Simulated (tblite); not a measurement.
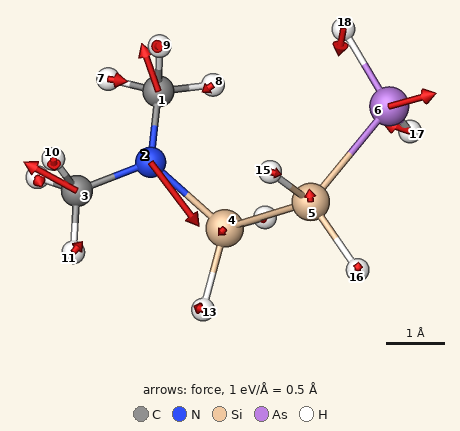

Starting geometry of C₂H₁₂AsNSi₂ with the computed forces as red arrows. Style: ball-and-stick. Shown from a free direction.

Level of theory: GFN2-xTB geometry optimisation, gas phase in tblite. 

### What follows when this structure is relaxed?

It isn't relaxed: the largest force vector, on the N atom, is 2.87 eV/Å. The final displacements have little in common with the starting forces (cosine between the two patterns 0.25). The atom that moves furthest after the best rigid fit is an H atom (0.67 Å). By element the largest moves are H 0.67 Å, N 0.54 Å, As 0.45 Å, Si 0.20 Å, C 0.20 Å. Among the contacts that change: Si–Si 2.252 → 2.333 Å, As–H 1.568 → 1.503 Å, C–N 1.408 → 1.440 Å, C–H 1.121 → 1.093 Å. Among the angles between lasting bonds that change: H–As–H 107.8° → 89.2°, Si–As–H 109.6° → 92.6°, Si–As–H 107.1° → 92.5°. The energy falls by 25.4 kcal/mol in 129 geometry steps. The run took 3.6 s on 1 thread of Intel(R) Xeon(R) Processor @ 2.50GHz, with other jobs on the host.
